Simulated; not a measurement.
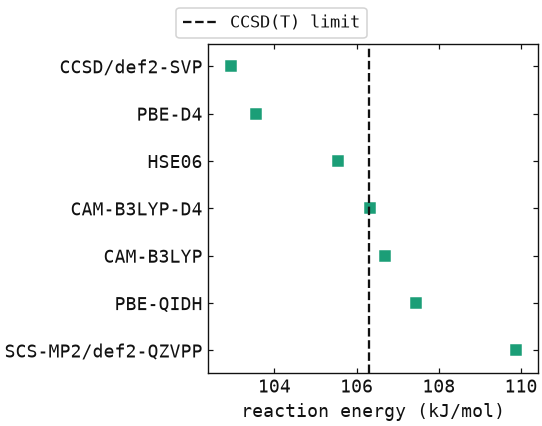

Electronic reaction energy of Si₂H₄OCl₂ (Cl[SiH2]O[SiH2]Cl) + CH₄ (C) → CH₇ClOSi₂ (C[SiH2]O[SiH2]Cl) + HCl (Cl) (SMILES in brackets) at several levels (functionals in def2-TZVPP unless a basis is named), isolated molecules at PBE0-D4 triple-zeta geometries, minima by their frequencies, no zero-point or thermal terms. The line is frozen-core CCSD(T) at the basis limit (MP2 extrapolated from triple and quadruple zeta, plus CCSD(T) less MP2 in a smaller set). PBE-QIDH holds a correlation term that converges slowly with the basis, so part of the distance to the limit is basis error. No dispersion term is added to HSE06, CAM-B3LYP and PBE-QIDH. The distance of CCSD/def2-SVP and SCS-MP2/def2-QZVPP to the limit includes basis error.

What do zero-point energy and temperature add?

Answer. Zero-point change −8.6 kJ/mol; at 298.15 K and 1 bar the CCSD(T) limit plus thermal terms gives an enthalpy of reaction of 98.5 and a free energy of 94.3 kJ/mol (harmonic PBE0-D4 modes, ideal gas).

Which level comes closest to the line (CCSD(T) limit), and which misses most?

Answer. Closest CAM-B3LYP-D4 (106.3 kJ/mol), against 106.3 kJ/mol; farthest SCS-MP2/def2-QZVPP (109.9 kJ/mol).

Known limits of this run: one conformer of each flexible molecule.
